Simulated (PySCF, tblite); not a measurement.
# C4H11GeNSi: geometry, infrared bands and NMR shifts

What infrared bands and NMR shifts should C4H11GeNSi (`CN[C@H]1C=[CH][GeH2][SiH2]1`) show?

Computed with tblite 0.8.0 and PySCF 2.14.0, with density-fitted response routines of our own, on a single molecule in the gas phase. Atoms are numbered from 0 throughout.

### Step 1. The starting structure

18 atoms, charge 0, multiplicity 1; geometry from: force field or distance geometry start.

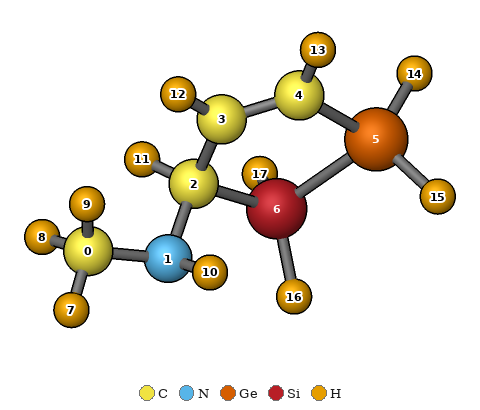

The starting geometry (carbon yellow, nitrogen blue, germanium orange, silicon red, hydrogen amber), atoms numbered.

### Step 2. Geometry optimisation with GFN2-xTB

The job: settings as JSON, then the geometry in Å.

```
{"job": {"kind": "relax", "xc": "GFN2-xTB", "basis": "xTB"}, "charge": 0, "multiplicity": 1}
C     -2.653200     0.230400    -0.421800
N     -1.486000     0.188700     0.435400
C     -0.364200    -0.557600    -0.178400
C      0.343400     0.301200    -1.233200
C      1.603400     0.725200    -1.054100
Ge     2.561700     0.219900     0.507200
Si     0.830400    -1.073300     1.151400
H     -3.476200     0.764300     0.114600
H     -3.008100    -0.797100    -0.657000
H     -2.450200     0.783300    -1.356500
H     -1.182800     1.164500     0.650000
H     -0.746500    -1.490200    -0.659200
H     -0.195200     0.580300    -2.115000
H      2.080900     1.350600    -1.815400
H      3.827100    -0.601000     0.171700
H      2.784400     1.431700     1.465000
H      0.352700    -0.708700     2.500500
H      1.169700    -2.505800     1.023300
```

Command:

```
> OMP_NUM_THREADS=1 python probes_run.py task.json out
```

The driver reads the jobs from task.json and runs them one after another.

What it wrote:

```text
step      E/eV     max force
  0    -562.65518    1.915
  1    -562.80741    0.700
  2    -562.86817    0.562
  3    -562.91787    0.524
  4    -562.95961    0.535
  5    -563.00001    0.377
  6    -563.02594    0.347
  7    -563.04990    0.362
  8    -563.06635    0.317
  9    -563.07626    0.217
 10    -563.08186    0.202
 11    -563.08655    0.182
 12    -563.09141    0.182
 13    -563.09544    0.158
 14    -563.09763    0.081
 15    -563.09854    0.059
 16    -563.09907    0.054
 17    -563.09967    0.062
 18    -563.10027    0.060
 19    -563.10068    0.046
 20    -563.10090    0.034
 21    -563.10107    0.033
 22    -563.10125    0.042
 23    -563.10144    0.039
 24    -563.10157    0.025
 25    -563.10168    0.027
 26    -563.10178    0.028
 27    -563.10188    0.031
 28    -563.10197    0.024
 29    -563.10206    0.023
 30    -563.10213    0.020
 31    -563.10220    0.025
 32    -563.10227    0.029
 33    -563.10235    0.025
 34    -563.10244    0.027
 35    -563.10252    0.024
 36    -563.10257    0.018
 37    -563.10260    0.016
 38    -563.10263    0.016
 39    -563.10267    0.021
 40    -563.10269    0.016
 41    -563.10271    0.008
```

The steps of the relaxation: (not every step is listed)

| step | energy from step 0 (eV) | largest force (eV/Å) |
| --- | --- | --- |
| 0 | 0.0000 | 1.9149 |
| 1 | -0.1522 | 0.6996 |
| 2 | -0.2130 | 0.5620 |
| 3 | -0.2627 | 0.5241 |
| 4 | -0.3044 | 0.5348 |
| 5 | -0.3448 | 0.3767 |
| 6 | -0.3708 | 0.3471 |
| 7 | -0.3947 | 0.3622 |
| 8 | -0.4112 | 0.3171 |
| 10 | -0.4267 | 0.2023 |
| 12 | -0.4362 | 0.1818 |
| 14 | -0.4425 | 0.0811 |
| 16 | -0.4439 | 0.0542 |
| 18 | -0.4451 | 0.0597 |
| 20 | -0.4457 | 0.0340 |
| 22 | -0.4461 | 0.0419 |
| 24 | -0.4464 | 0.0248 |
| 26 | -0.4466 | 0.0282 |
| 28 | -0.4468 | 0.0242 |
| 30 | -0.4470 | 0.0201 |
| 32 | -0.4471 | 0.0292 |
| 34 | -0.4473 | 0.0272 |
| 36 | -0.4474 | 0.0180 |
| 37 | -0.4474 | 0.0157 |
| 38 | -0.4475 | 0.0161 |
| 39 | -0.4475 | 0.0206 |
| 40 | -0.4475 | 0.0157 |
| 41 | -0.4475 | 0.0075 |

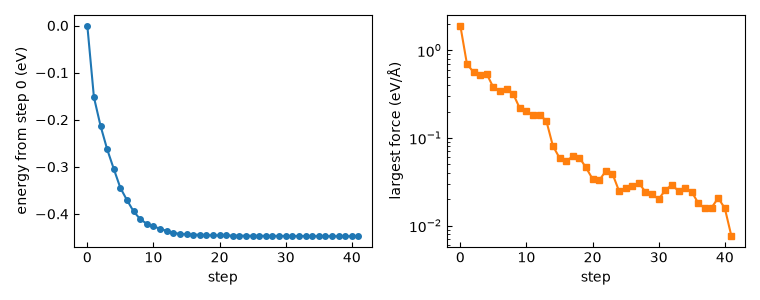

Energy and force, step by step.

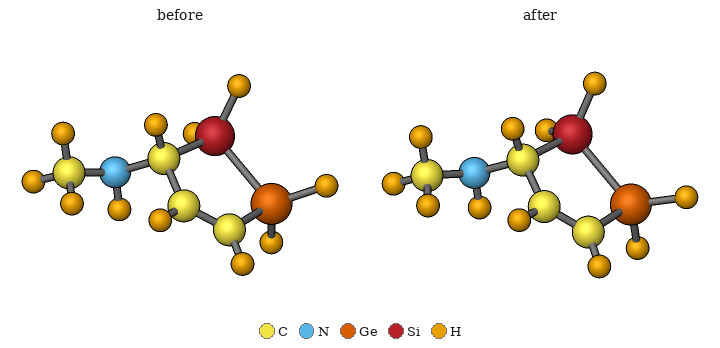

Before and after, at one scale.

Distances of close pairs at the start and the end, largest changes first:

| bond | before (Å) | after (Å) | change (Å) |
| --- | --- | --- | --- |
| Ge5–Si6 | 2.255 | 2.331 | +0.076 |
| C2–Si6 | 1.860 | 1.925 | +0.065 |
| C4–Ge5 | 1.900 | 1.956 | +0.055 |
| Ge5–H15 | 1.561 | 1.512 | -0.049 |
| Ge5–H14 | 1.545 | 1.510 | -0.036 |
| C0–H7 | 1.118 | 1.090 | -0.028 |
| N1–H10 | 1.044 | 1.016 | -0.028 |
| C2–C3 | 1.533 | 1.506 | -0.027 |

The final coordinates are the input of the step that follows.

### Step 3. Harmonic vibrations with GFN2-xTB

The job: settings as JSON, then the geometry in Å.

```
{"job": {"kind": "ir", "xc": "GFN2-xTB", "basis": "xTB"}, "charge": 0, "multiplicity": 1}
C     -2.660929     0.258827    -0.427864
N     -1.474220     0.148418     0.395158
C     -0.351853    -0.570115    -0.209471
C      0.385231     0.270490    -1.219119
C      1.615865     0.740732    -1.047611
Ge     2.580612     0.202777     0.566155
Si     0.792262    -1.136110     1.231900
H     -3.432770     0.774999     0.142596
H     -3.016927    -0.746492    -0.657842
H     -2.509992     0.797878    -1.374082
H     -1.158694     1.073274     0.674521
H     -0.781150    -1.438622    -0.721865
H     -0.190213     0.534253    -2.102731
H      2.044055     1.380856    -1.808082
H      3.909908    -0.366705     0.133141
H      2.991277     1.456373     1.305016
H      0.165198    -0.805305     2.507632
H      1.083581    -2.569209     1.140908
```

What it wrote:

```text
mode    cm-1     km/mol
  1      -1.4      0.26
  2      87.9      2.72
  3     173.8      0.87
  4     198.2      2.85
  5     244.5      2.58
  6     249.9      0.45
  7     302.3     29.46
  8     365.6      0.84
  9     386.4      5.82
 10     410.5      0.81
 11     444.6      5.09
 12     509.1    100.34
 13     545.9    128.86
 14     550.9    163.00
 15     598.6     37.43
 16     627.5    127.07
 17     676.0    103.69
 18     740.8     51.00
 19     754.3    111.15
 20     763.2    129.12
 21     828.2    112.91
 22     874.5    199.62
 23     934.1      0.16
 24     987.5      4.22
 25     988.2     10.59
 26    1100.4     16.85
 27    1118.0     16.06
 28    1135.0     13.72
 29    1151.2     11.92
 30    1226.2      4.66
 31    1269.4      4.01
 32    1304.1      0.55
 33    1399.7     14.28
 34    1419.3     12.15
 35    1491.6      6.43
 36    1498.6      1.38
 37    1638.4     32.31
 38    1882.9    390.12
 39    1941.5    529.36
 40    2224.6    313.34
 41    2277.6    314.93
 42    2869.4     77.98
 43    2908.7     38.64
 44    2986.2     77.39
 45    2996.8     36.54
 46    3008.4     47.55
 47    3028.9     76.99
 48    3347.6     13.35
```

Which atoms move in the most intense modes:

```
cm⁻¹  km/mol                                   atoms
 546   128.9                      H17 51 %, H14 16 %
 551   163.0            H16 43 %, H15 19 %, H14 10 %
 763   129.1  H13 19 %, H17 15 %, H16 14 %, H10 12 %
 874   199.6                      H15 48 %, H14 48 %
1883   390.1                      H15 65 %, H14 34 %
1942   529.4                      H14 64 %, H15 34 %
2225   313.3                                H17 96 %
2278   314.9                                H16 96 %
```

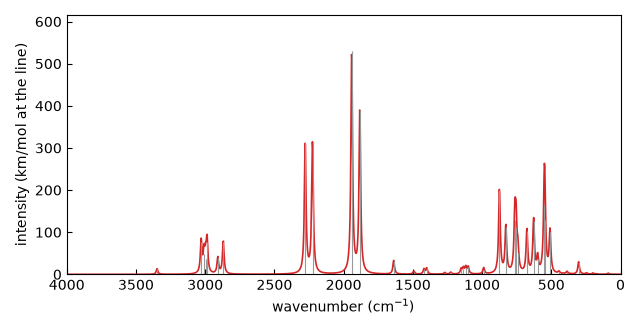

The infrared spectrum from these modes, unscaled. Lines are broadened to a width of 14 cm⁻¹ (Lorentzian).

### Step 4. NMR shieldings: PBE0/pcSseg-1

Same as in step 3 but for these lines:

```diff
@@ -1,2 +1,2 @@
-{"job": {"kind": "ir", "xc": "GFN2-xTB", "basis": "xTB"}, "charge": 0, "multiplicity": 1}
+{"job": {"kind": "nmr", "xc": "PBE0", "basis": "pcSseg-1"}, "charge": 0, "multiplicity": 1}
 C     -2.660929     0.258827    -0.427864
```

Method: GIAO PBE0/pcSseg-1 NMR shielding, non-relativistic, gas phase.

What it wrote:

```text
coarse grid: 66864 points
cycle   1  E = -2579.2789113422  dE =  5.378e-02  |g| = 9.010e-01  |ddm| = 3.942e+00
cycle   2  E = -2579.2530199462  dE =  2.589e-02  |g| = 9.104e-01  |ddm| = 1.054e+00
cycle   3  E = -2579.3499763130  dE = -9.696e-02  |g| = 1.013e-01  |ddm| = 6.859e-01
cycle   4  E = -2579.3519240257  dE = -1.948e-03  |g| = 3.093e-02  |ddm| = 1.194e-01
cycle   5  E = -2579.3521367809  dE = -2.128e-04  |g| = 7.670e-03  |ddm| = 3.281e-02
cycle   6  E = -2579.3521479808  dE = -1.120e-05  |g| = 1.529e-03  |ddm| = 8.527e-03
cycle   7  E = -2579.3521484555  dE = -4.747e-07  |g| = 8.235e-04  |ddm| = 2.229e-03
final grid: 139880 points
cycle   8  E = -2579.3521920968  dE =  2.528e-07  |g| = 1.383e-03  |ddm| = 2.874e-03
cycle   9  E = -2579.3521911145  dE =  9.823e-07  |g| = 2.402e-03  |ddm| = 3.587e-03
cycle  10  E = -2579.3521925775  dE = -1.463e-06  |g| = 1.713e-04  |ddm| = 2.261e-03
cycle  11  E = -2579.3521925848  dE = -7.265e-09  |g| = 1.652e-05  |ddm| = 1.560e-04
cycle  12  E = -2579.3521925848  dE = -5.593e-11  |g| = 5.770e-06  |ddm| = 2.120e-05
converged SCF energy = -2579.3521925848

GIAO shielding tensors (ppm)
atom      isotropic    diamagn.    paramagn.     s11        s22        s33       span
  0 C      147.143     244.457     -97.314    124.270    132.377    184.783     60.513
  1 N      203.269     321.430    -118.161    171.699    192.190    245.917     74.219
  2 C      125.974     250.635    -124.661     99.651    127.500    150.771     51.120
  3 C       31.701     257.110    -225.409    -94.527     31.487    158.143    252.670
  4 C       49.092     258.994    -209.902    -54.994     47.230    155.039    210.033
  5 Ge    1588.006    2757.046   -1169.039   1523.737   1539.640   1700.643    176.906
  6 Si     411.976     880.295    -468.320    351.472    417.819    466.637    115.166
  7 H       28.946      27.944       1.002     24.352     26.293     36.192     11.840
  8 H       29.277      29.129       0.148     25.083     27.546     35.202     10.119
  9 H       28.642      29.690      -1.049     23.047     27.556     35.322     12.275
 10 H       31.963      35.441      -3.478     23.175     34.930     37.786     14.611
 11 H       28.250      33.024      -4.774     25.511     27.726     31.514      6.003
 12 H       24.175      32.785      -8.610     21.093     23.709     27.724      6.631
 13 H       25.244      31.920      -6.676     23.061     25.482     27.188      4.127
 14 H       27.832      29.098      -1.266     21.402     21.828     40.267     18.865
 15 H       27.561      29.393      -1.832     21.214     21.825     39.644     18.430
 16 H       27.818      28.525      -0.707     23.823     26.263     33.367      9.544
 17 H       27.379      28.262      -0.883     23.746     24.935     33.456      9.710
```

Run time: 43 s. Hardware: 1 thread of Arm Neoverse V1, shared host; peak memory 1 GiB.

Shifts follow as δ = σ(reference) − σ, with reference shieldings (ppm) from runs at the same level and on the same kind of geometry: 1H TMS 31.72, 13C TMS 186.9, 29Si TMS 349.2, 15N NH3 267.7, 73Ge GeMe4 1331. The references are single molecules in the gas phase, so shifts against H2O, NH3, PH3, H3PO4 or CFCl3 are not on the usual liquid scales and can be off by tens of ppm. Atoms listed in one row are averaged.

| atoms | environment | σ (ppm) | δ (ppm) |
| --- | --- | --- | --- |
| C3 | alkene CH | 31.7 | 155.2 |
| C4 | alkene CH | 49.1 | 137.8 |
| C2 | allylic sp3 CH bonded to N and Si | 126.0 | 61.0 |
| C0 | methyl carbon bonded to N | 147.1 | 39.8 |
| H12 | hydrogen on an alkene CH | 24.18 | 7.54 |
| H13 | hydrogen on an alkene CH | 25.24 | 6.47 |
| H17 | hydrogen on a silicon bonded to C, Ge, in a 5-membered ring | 27.38 | 4.34 |
| H15 | hydrogen on a germanium bonded to C, Si, in a 5-membered ring | 27.56 | 4.16 |
| H16 | hydrogen on a silicon bonded to C, Ge, in a 5-membered ring | 27.82 | 3.90 |
| H14 | hydrogen on a germanium bonded to C, Si, in a 5-membered ring | 27.83 | 3.88 |
| H11 | hydrogen on an allylic sp3 CH bonded to N and Si | 28.25 | 3.47 |
| H7, H8, H9 | hydrogen on a methyl carbon bonded to N | 28.95 | 2.76 |
| H10 | hydrogen on an amine nitrogen | 31.96 | -0.25 |
| N1 | amine nitrogen | 203.3 | 64.5 |
| Ge5 | germanium bonded to C, Si, 2 H, in a 5-membered ring | 1588 | -257 |
| Si6 | silicon bonded to C, Ge, 2 H, in a 5-membered ring | 412.0 | -62.8 |

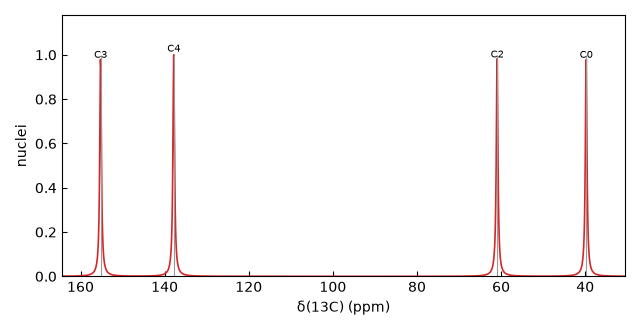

13C lines at the computed shifts, without couplings. Lines are broadened to a width of 0.46 ppm (Lorentzian).

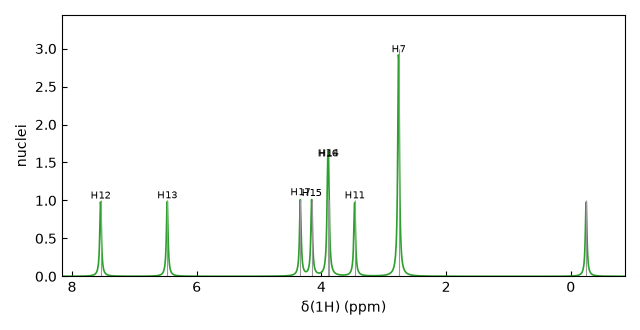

1H lines at the computed shifts, without couplings. Lines are broadened to a width of 0.03 ppm (Lorentzian).

The run also stored atomic charges by several schemes (e):

```csv
atoms,Mulliken,IAO,Hirshfeld,ESP fit
C0,-0.11,-0.30,-0.07,-0.16
N1,-0.48,-0.41,-0.16,-0.66
C2,-0.33,-0.27,-0.07,0.23
C3,-0.08,-0.15,-0.05,-0.37
C4,-0.38,-0.39,-0.14,-0.22
Ge5,0.06,0.31,0.21,0.09
Si6,0.58,0.47,0.25,0.22
```

IAO charges:

C0 -0.30; N1 -0.41; C2 -0.27; C3 -0.15; C4 -0.39; Ge5 0.31; Si6 0.47; H7 0.15; H8 0.14; H9 0.11; H10 0.24; H11 0.15; H12 0.14; H13 0.15; H14 -0.08; H15 -0.08; H16 -0.09; H17 -0.10

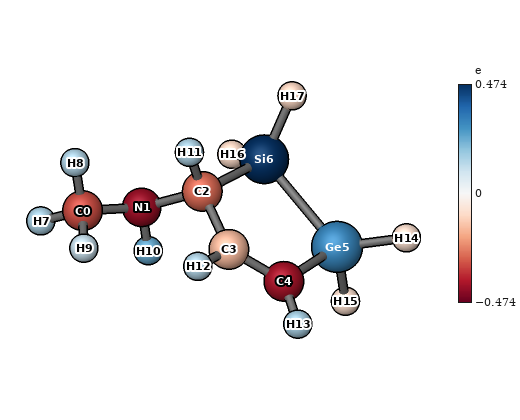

IAO charges, as colours on the atoms.

Mayer bond orders: C0–N1 0.99, N1–C2 0.96, C2–C3 1.00, C3–C4 1.87, C4–Ge5 0.88, Ge5–Si6 0.91, Si6–C2 0.83.

Ring of atoms C2, C3, C4, Ge5, Si6: NICS(0) -2.7, NICS(1) -3.6, NICS(1)zz -1.2 ppm (means of both faces).

### Step 5. Outcome

| quantity | value |
| --- | --- |
| strongest single infrared mode (GFN2-xTB) | 1942 cm⁻¹, 529 km/mol |
| zero-point energy (GFN2-xTB) | 83.6 kcal/mol |
| 13C shifts against TMS (PBE0/pcSseg-1) | 155.2, 137.8, 61.0, 39.8 ppm |
| 1H shifts against TMS (PBE0/pcSseg-1, means over atoms taken as alike) | 7.54, 6.47, 4.34, 4.16, 3.90, 3.88, 3.47, 2.76, -0.25 ppm |
| 15N shifts against NH3 (PBE0/pcSseg-1) | 64.5 ppm |
| 73Ge shifts against GeMe4 (PBE0/pcSseg-1) | -257 ppm |
| 29Si shifts against TMS (PBE0/pcSseg-1) | -62.8 ppm |

What this shows: The optimisation took 41 steps and gained 0.448 eV; among the close pairs (by a distance rule), Ge5–Si6 changed most, from 2.255 to 2.331 Å. The lowest mode is slightly imaginary (1i cm⁻¹), a soft motion within the noise of the Hessian, so the minimum is not strictly shown. The strongest single mode, at 1942 cm⁻¹, moves mainly H14 and H15. GFN2-xTB is a fitted tight-binding method: band positions and strengths are rough. Its intensities can rank the bands wrongly. At PBE0/pcSseg-1: The largest span, 253 ppm, is at C3, where the paramagnetic term is -225 ppm. Spin-orbit coupling is left out, which matters for shieldings and couplings at and beside the heavy atoms.
